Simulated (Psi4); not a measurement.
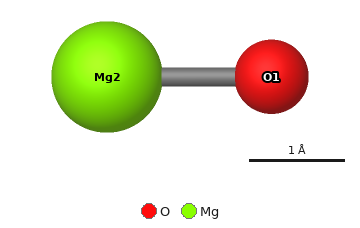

**Figure 1.** The structure as given in the input (ball-and-stick view, seen on its broad side; atoms are numbered from 1 in the order of the input). Sticks mark near contacts. Bond lengths as drawn: Mg–O 1.73 Å.

**Energy and gradient calculation of MgO**

- system: MgO (magnesium oxide), multiplicity 3, SMILES [O]=[Mg]
- method: B3LYP/6-31G*, UKS (Psi4 1.11)

The geometry is that of the parent species in another charge or spin state. The geometry comes from this level: PBE0-D4/def2-TZVP.

Input file (job.py):
```python
import psi4

psi4.set_memory('1600 MB')
psi4.set_num_threads(1)
psi4.set_output_file('run.log', False)

mol = psi4.geometry("""
0 3
O      0.00000000     0.00000000    -0.08564239
Mg     0.00000000     0.00000000     3.18851599
units bohr
symmetry c1
no_reorient
no_com
""")

psi4.set_options({
    'basis': '6-31G*',
    'reference': 'uks',
    'puream': False,
    'e_convergence': 1e-09,
    'd_convergence': 1e-08,
    'scf_type': 'pk',
    'dft_radial_points': 99,
    'dft_spherical_points': 590,
    'maxiter': 100,
})

e, wfn = psi4.gradient("b3lyp", return_wfn=True)
psi4.oeprop(wfn, "LOWDIN_CHARGES", "WIBERG_LOWDIN_INDICES", "QUADRUPOLE")
print('gradient / Eh bohr^-1')
print(e.np.round(6))
print(f'energy = {wfn.energy():.10f} Eh')
```

Hardware: 1 thread of Intel Xeon @ 2.50GHz (Skylake/Cascade Lake), 12 GiB of memory available, shared host.

Command:
```bash
python job.py
```

The program's output:
```
:02:28:25,72 INFO     [psi4.driver.driver:647] Return gradient(): -275.2155056985062
:02:28:25,73 INFO     [psi4.driver.driver:648] [[ 0.         0.         0.0653384]
 [ 0.         0.        -0.0653447]]

    h
    h
    h

    -----------------------------------------------------------------------

    Memory:     1.5 GiB
    Threads:    1
                ecpint, einsums, f̶o̶r̶t̶e̶, gauxc, gcp, g̶d̶m̶a̶, geometric, g̶p̶u̶_̶d̶f̶c̶c̶,
                i̶n̶t̶e̶g̶r̶a̶t̶o̶r̶x̶x̶, i̶p̶i̶, libefp, m̶d̶i̶, m̶p̶2̶d̶, m̶r̶c̶c̶, ooo,
                o̶p̶e̶n̶f̶e̶r̶m̶i̶o̶n̶p̶s̶i̶4̶, pcmsolver, p̶s̶i̶4̶f̶o̶c̶k̶c̶i̶, p̶s̶i̶x̶a̶s̶,
                p̶y̶e̶i̶n̶s̶u̶m̶s̶, r̶e̶s̶p̶, s̶i̶m̶i̶n̶t̶, s̶n̶s̶m̶p̶2̶,
                v̶2̶r̶d̶m̶_̶c̶a̶s̶s̶c̶f̶

gradient() will perform analytic gradient computation.

   => Loading Basis Set <=

    Name: 6-31G*
    Role: ORBITAL
    Keyword: BASIS

         ---------------------------------------------------------
                                   SCF
                              UKS Reference
                        1 Threads,   1525 MiB Core
         ---------------------------------------------------------

  ==> Geometry <==

    Molecular point group: c1
    Full point group: C_inf_v

    Geometry (in Bohr), charge = 0, multiplicity = 3:

       Center              X                  Y                   Z               Mass
    ------------   -----------------  -----------------  -----------------  -----------------
         O            0.000000000000     0.000000000000    -0.085642390000    15.994914619570
         MG           0.000000000000     0.000000000000     3.188515990000    23.985041697000

  Running in c1 symmetry.

  Rotational constants: A = ************  B =      0.24676  C =      0.24676 [cm^-1]
  Rotational constants: A = ************  B =   7397.55777  C =   7397.55777 [MHz]
  Nuclear repulsion =   29.320511978409549

  Charge       = 0
  Multiplicity = 3
  Electrons    = 20
  Nalpha       = 11
  Nbeta        = 9

  ==> Algorithm <==

  SCF Algorithm Type is PK.
  DIIS enabled.
  MOM disabled.
  Fractional occupation disabled.
  Guess Type is SAD.
  Energy threshold   = 1.00e-09
  Density threshold  = 1.00e-08
  Integral threshold = 1.00e-12

  ==> Primary Basis <==

  Basis Set: 6-31G*
    Blend: 6-31G*
    Number of shells: 14
    Number of basis functions: 34
    Number of Cartesian functions: 34
    Spherical Harmonics?: false
    Max angular momentum: 2

  ==> DFT Potential <==

   => LibXC <=

    Version 7.1.2

   => Composite Functional: B3LYP <=

    B3LYP Hyb-GGA Exchange-Correlation Functional

    Deriv               =              1
    GGA                 =           TRUE
    Meta                =          FALSE

    Exchange Hybrid     =           TRUE
    MP2 Hybrid          =          FALSE

   => Exchange Functionals <=

    0.0800   Slater exchange
    0.7200         Becke 88

   => Exact (HF) Exchange <=

    0.2000               HF

   => Correlation Functionals <=

    0.1900   Vosko, Wilk & Nusair (VWN5_RPA)
    0.8100   Lee, Yang & Parr

   => LibXC Density Thresholds  <==

    XC_HYB_GGA_XC_B3LYP:  1.00E-15

   => Molecular Quadrature <=

    Radial Scheme          =       TREUTLER
    Pruning Scheme         =           NONE
    Nuclear Scheme         =       TREUTLER

    Blocking Scheme        =         OCTREE
    BS radius alpha        =              1
    Pruning alpha          =              1
    Radial Points          =             99
    Spherical Points       =            590
    Total Points           =         110988
    Total Blocks           =            940
    Max Points             =            256
    Max Functions          =             34
    Weights Tolerance      =       1.00E-15

  ==> Integral Setup <==

  Using in-core PK algorithm.
   Calculation information:
      Number of atoms:                   2
      Number of AO shells:              14
      Number of primitives:             42
      Number of atomic orbitals:        34
      Number of basis functions:        34

      Integral cutoff                 1.00e-12
      Number of threads:                 1

  Performing in-core PK
  Using 354620 doubles for integral storage.
  We computed 5460 shell quartets total.
  Whereas there are 5565 unique shell quartets.

  ==> DiskJK: Disk-Based J/K Matrices <==

    J tasked:                  Yes
    K tasked:                  Yes
    wK tasked:                  No
    Memory [MiB]:             1044
    Schwarz Cutoff:          1E-12

  Cached 100.0% of DFT collocation blocks in 0.098 [GiB].

  Minimum eigenvalue in the overlap matrix is 9.1332021153E-03.
  Reciprocal condition number of the overlap matrix is 1.8949560770E-03.
    Using symmetric orthogonalization.

  ==> Pre-Iterations <==

  SCF Guess: Superposition of Atomic Densities via on-the-fly atomic UHF (no occupation information).

   -------------------------
    Irrep   Nso     Nmo
   -------------------------
     A         34      34
   -------------------------
    Total      34      34
   -------------------------

  ==> Iterations <==

                        Total Energy        Delta E     RMS |[F,P]|

   @UKS iter SAD:  -274.62251372643743   -2.74623e+02   0.00000e+00
   @UKS iter   1:  -275.09593721186701   -4.73423e-01   1.48749e-02 DIIS/ADIIS
   @UKS iter   2:  -274.09313829551064    1.00280e+00   4.17957e-02 DIIS/ADIIS
   @UKS iter   3:  -275.20915085898326   -1.11601e+00   3.81723e-03 DIIS/ADIIS
   @UKS iter   4:  -275.21524432743507   -6.09347e-03   5.91575e-04 DIIS/ADIIS
   @UKS iter   5:  -275.21549924473669   -2.54917e-04   7.19374e-05 DIIS
   @UKS iter   6:  -275.21550513599595   -5.89126e-06   1.65068e-05 DIIS
   @UKS iter   7:  -275.21550566722493   -5.31229e-07   3.58576e-06 DIIS
   @UKS iter   8:  -275.21550569719989   -2.99750e-08   1.10710e-06 DIIS
   @UKS iter   9:  -275.21550569843384   -1.23396e-09   3.00955e-07 DIIS
   @UKS iter  10:  -275.21550569850473   -7.08837e-11   2.53013e-08 DIIS
   @UKS iter  11:  -275.21550569850621   -1.47793e-12   5.63312e-09 DIIS
  Energy and wave function converged.

  ==> Post-Iterations <==

   Electrons on quadrature grid:
      Nalpha   =   11.0000000369 ; deviation = 3.689e-08
      Nbeta    =    9.0000000853 ; deviation = 8.531e-08
      Ntotal   =   20.0000001222 ; deviation = 1.222e-07

   @Spin Contamination Metric:   3.325837939E-03
   @S^2 Expected:                2.000000000E+00
   @S^2 Observed:                2.003325838E+00
   @S   Expected:                1.000000000E+00
   @S   Observed:                1.000000000E+00

    Orbital Energies [Eh]
    ---------------------

    Alpha Occupied:

       1A    -46.820899     2A    -19.148233     3A     -3.115481
       4A     -1.860382     5A     -1.858878     6A     -1.858009
       7A     -0.908076     8A     -0.362592     9A     -0.328811
      10A     -0.295931    11A     -0.191679

    Alpha Virtual:

      12A     -0.031714    13A     -0.025594    14A      0.022297
      15A      0.102173    16A      0.155178    17A      0.158335
      18A      0.218988    19A      0.268167    20A      0.268330
      21A      0.322569    22A      0.335460    23A      0.482025
      24A      0.790779    25A      0.982642    26A      0.994246
      27A      1.026377    28A      1.536044    29A      1.797249
      30A      1.798401    31A      1.873283    32A      1.918166
      33A      1.962433    34A      3.773064

    Beta Occupied:

       1A    -46.818672     2A    -19.122837     3A     -3.111597
       4A     -1.857546     5A     -1.856578     6A     -1.853490
       7A     -0.826922     8A     -0.289468     9A     -0.268353

    Beta Virtual:

      10A     -0.140076    11A     -0.104345    12A     -0.004122
      13A      0.005864    14A      0.037280    15A      0.122325
      16A      0.174049    17A      0.174489    18A      0.246176
      19A      0.290568    20A      0.291055    21A      0.359321
      22A      0.364447    23A      0.511138    24A      0.804988
      25A      1.017695    26A      1.044731    27A      1.072896
      28A      1.567840    29A      1.860796    30A      1.866926
      31A      1.933104    32A      1.939085    33A      1.996535
      34A      3.815906

    Final Occupation by Irrep:
              A
    DOCC [     9 ]
    SOCC [     2 ]
    NA   [    11 ]
    NB   [     9 ]

  @UKS Final Energy:  -275.21550569850621

   => Energetics <=

    Nuclear Repulsion Energy =             29.3205119784095487
    One-Electron Energy =                -441.8285625927137517
    Two-Electron Energy =                 157.5386566664440693
    DFT Exchange-Correlation Energy =     -20.2461117506460901
    Empirical Dispersion Energy =           0.0000000000000000
    VV10 Nonlocal Energy =                  0.0000000000000000
    Total Energy =                       -275.2155056985062060

  UHF NO Occupations:
  HONO-2 :    9  A 1.9992028
  HONO-1 :   10  A 1.0000000
  HONO-0 :   11  A 1.0000000
  LUNO+0 :   12  A 0.0007972
  LUNO+1 :   13  A 0.0004707
  LUNO+2 :   14  A 0.0003929
  LUNO+3 :   15  A 0.0000009

Computation Completed

Properties will be evaluated at   0.000000,   0.000000,   0.000000 [a0]

Properties computed using the SCF density matrix

 Multipole Moments:

 ------------------------------------------------------------------------------------
     Multipole            Electronic (a.u.)      Nuclear  (a.u.)        Total (a.u.)
 ------------------------------------------------------------------------------------

 L = 1.  Multiply by 2.5417464519 to convert [e a0] to [Debye]
 Dipole X            :          0.0000000            0.0000000            0.0000000
 Dipole Y            :         -0.0000000            0.0000000           -0.0000000
 Dipole Z            :        -36.6447797           37.5770528            0.9322731
 Magnitude           :                                                    0.9322731

 ------------------------------------------------------------------------------------

	total time  =          8 seconds =       0.13 minutes

         ------------------------------------------------------------
                                   SCF GRAD
         ------------------------------------------------------------

  ==> Geometry <==

    Molecular point group: c1
    Full point group: C_inf_v

    Geometry (in Bohr), charge = 0, multiplicity = 3:

       Center              X                  Y                   Z               Mass
    ------------   -----------------  -----------------  -----------------  -----------------
         O            0.000000000000     0.000000000000    -0.085642390000    15.994914619570
         MG           0.000000000000     0.000000000000     3.188515990000    23.985041697000

  Nuclear repulsion =   29.320511978409549

  ==> Basis Set <==

  Basis Set: 6-31G*
    Blend: 6-31G*
    Number of shells: 14
    Number of basis functions: 34
    Number of Cartesian functions: 34
    Spherical Harmonics?: false
    Max angular momentum: 2

  ==> DirectJKGrad: Integral-Direct SCF Gradients <==

    Gradient:                    1
    J tasked:                  Yes
    K tasked:                  Yes
    wK tasked:                  No
    Integrals threads:           1
    Schwarz Cutoff:          1E-12

  ==> DFT Potential <==

   => LibXC <=

    Version 7.1.2

   => Composite Functional: B3LYP <=

    B3LYP Hyb-GGA Exchange-Correlation Functional

    Deriv               =              1
    GGA                 =           TRUE
    Meta                =          FALSE

    Exchange Hybrid     =           TRUE
    MP2 Hybrid          =          FALSE

   => Exchange Functionals <=

    0.0800   Slater exchange
    0.7200         Becke 88

   => Exact (HF) Exchange <=

    0.2000               HF

   => Correlation Functionals <=

    0.1900   Vosko, Wilk & Nusair (VWN5_RPA)
    0.8100   Lee, Yang & Parr

   => LibXC Density Thresholds  <==

    XC_HYB_GGA_XC_B3LYP:  1.00E-15

   => Molecular Quadrature <=

    Radial Scheme          =       TREUTLER
    Pruning Scheme         =           NONE
    Nuclear Scheme         =       TREUTLER

    Blocking Scheme        =         OCTREE
    BS radius alpha        =              1
    Pruning alpha          =              1
    Radial Points          =             99
    Spherical Points       =            590
    Total Points           =         110988
    Total Blocks           =            940
    Max Points             =            256
    Max Functions          =             34
    Weights Tolerance      =       1.00E-15

  -Total Gradient:
     Atom            X                  Y                   Z
    ------   -----------------  -----------------  -----------------
       1        0.000000000000     0.000000000000     0.065338401250
       2        0.000000000000     0.000000000000    -0.065344702580

	total time  =          2 seconds =       0.03 minutes

Properties will be evaluated at   0.000000,   0.000000,   0.000000 [a0]
OEProp: No title given, name of density matrix used for the following properties is 'SCF alpha density'

 Multipole Moments:

 ------------------------------------------------------------------------------------
     Multipole            Electronic (a.u.)      Nuclear  (a.u.)        Total (a.u.)
 ------------------------------------------------------------------------------------

 L = 1.  Multiply by 2.5417464519 to convert [e a0] to [Debye]
 Dipole X            :          0.0000000            0.0000000            0.0000000
 Dipole Y            :         -0.0000000            0.0000000           -0.0000000
 Dipole Z            :        -36.6447797           37.5770528            0.9322731
 Magnitude           :                                                    0.9322731

 L = 2.  Multiply by 1.3450342976 to convert [e a0^2] to [Debye ang]
 Quadrupole XX       :        -10.3985379            0.0000000          -10.3985379
 Quadrupole XY       :          0.1161886            0.0000000            0.1161886
 Quadrupole XZ       :          0.0000000            0.0000000            0.0000000
 Quadrupole YY       :        -11.6001285            0.0000000          -11.6001285
 Quadrupole YZ       :         -0.0000000            0.0000000           -0.0000000
 Quadrupole ZZ       :       -133.8477486          122.0582876          -11.7894610
 Traceless XX        :         41.5502671          -40.6860959            0.8641712
 Traceless YY        :         40.3486765          -40.6860959           -0.3374194
 Traceless ZZ        :        -81.8989436           81.3721917           -0.5267519

 ------------------------------------------------------------------------------------
  Lowdin Charges: (a.u.)
   Center  Symbol    Alpha    Beta     Spin     Total
       1     O     4.67089  3.62001  1.05088 -0.29091
       2    MG     6.32911  5.37999  0.94912  0.29091

  Total alpha = 11.00000, Total beta =  9.00000, Total charge = -0.00000

  Wiberg Bond Indices using Orthogonal Lowdin Orbitals:

  Total Bond Index:
  Irrep: 1 Size: 2 x 2

                 1                   2

    1     0.00000000000000     1.30661788145693
    2     1.30661788145693     0.00000000000000

  Alpha Contribution:
  Irrep: 1 Size: 2 x 2

                 1                   2

    1     0.00000000000000     0.63424920431984
    2     0.63424920431984     0.00000000000000

  Beta Contribution:
  Irrep: 1 Size: 2 x 2

                 1                   2

    1     0.00000000000000     0.67236867713709
    2     0.67236867713709     0.00000000000000

  Atomic Valences:

 #  #
 Irrep: 1
      1:    1.306617881456930
      2:    1.306617881456930
```

Key numbers:

```json
{"quantity": "outcome", "value": "converged"}
{"quantity": "total energy", "value": "−275.215506 hartree"}
{"quantity": "basis functions", "value": "34"}
{"quantity": "largest force", "value": "3.360 eV/Å"}
{"quantity": "⟨S²⟩", "value": "2.003"}
{"quantity": "dipole moment", "value": "2.37 D"}
{"quantity": "wall time", "value": "12 s"}
{"quantity": "peak memory", "value": "0.31 GiB"}
```
